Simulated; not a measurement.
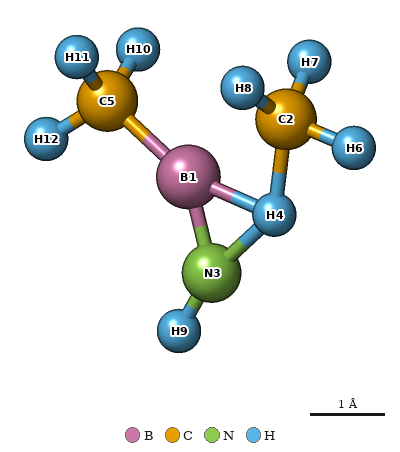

Starting structure of C2H8BN. A ball-and-stick model, seen at a tilt.

The reaction that was planned forms C2–H4 and breaks B1–C2, N3–H4 (atoms numbered from 1 in input order).

These are results of RKS PBE0-D4/def2-SVP, not measurements.

The input:
```yaml
crystal:
  periodic: [false, false, false]
  atoms:
    - {symbol: B, position_ang: [-0.005600, -0.340100, -0.346500]}
    - {symbol: C, position_ang: [1.032000, 0.678700, 0.789300]}
    - {symbol: N, position_ang: [0.858400, -1.087700, -1.043300]}
    - {symbol: H, position_ang: [1.405600, -0.241500, -0.124300]}
    - {symbol: C, position_ang: [-1.563800, -0.067100, -0.202900]}
    - {symbol: H, position_ang: [2.114300, 0.787700, 0.918100]}
    - {symbol: H, position_ang: [0.661400, 1.663600, 0.527700]}
    - {symbol: H, position_ang: [0.637700, 0.375500, 1.753100]}
    - {symbol: H, position_ang: [0.730400, -1.778100, -1.763900]}
    - {symbol: H, position_ang: [-1.828300, 0.930400, -0.549100]}
    - {symbol: H, position_ang: [-1.897500, -0.145000, 0.829900]}
    - {symbol: H, position_ang: [-2.144600, -0.776500, -0.788000]}
basis:
  gaussian: {orbitals: def2-SVP}
hamiltonian: {xc: pbe0, dispersion: d4}
relax: {f_tol: 0.04, max_steps: 150, escape_saddle: false, constraints: [{distance: [1, 3]}, {distance: [0, 1]}, {distance: [2, 3]}]}
```

Launched with:
```bash
dft run in.yaml --threads 4 --pin off --events-out ev --progress --plain --max-ram 9574MiB
```

> Where does the constrained relaxation end?

The energy falls by 1.34 kcal/mol in 5 geometry steps. The largest force component left free by the constraints goes from 0.93 to 0.011 eV/Å. The largest move after the best rigid fit is that of H6, 0.11 Å. By element the largest moves are H 0.11 Å, C 0.04 Å, N 0.03 Å, B 0.03 Å. Among the contacts that change: B1–H4 1.432 → 1.479 Å, B1–C5 1.588 → 1.568 Å, C2–H6 1.095 → 1.111 Å, B1–N3 1.338 → 1.353 Å. Bond angles that change, for instance: H4–C2–H6 82.8° → 74.4°, H4–C2–H8 120.8° → 123.2°, B1–N3–H9 132.4° → 130.1°. Cost: 8 s on 4 threads of Arm Neoverse V1, on a shared host.

Final geometry:

```xyz
12

B    -0.0335   -0.3447   -0.3360
C     1.0024    0.6974    0.7801
N     0.8733   -1.0875   -1.0127
H     1.4237   -0.2159   -0.1196
C    -1.5739   -0.0809   -0.2027
H     2.1112    0.6986    0.8512
H     0.7169    1.7232    0.5100
H     0.6381    0.4308    1.7817
H     0.7370   -1.7829   -1.7357
H    -1.8281    0.9560   -0.4772
H    -1.9316   -0.2385    0.8277
H    -2.1355   -0.7557   -0.8669
```

After the run, drawn alike:

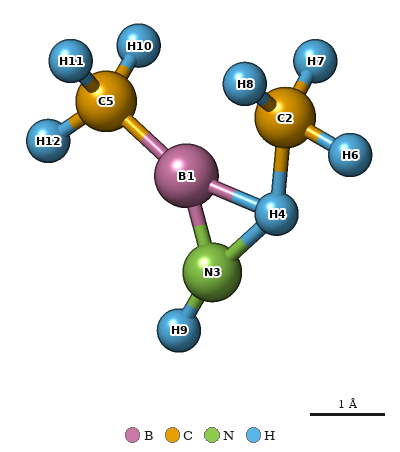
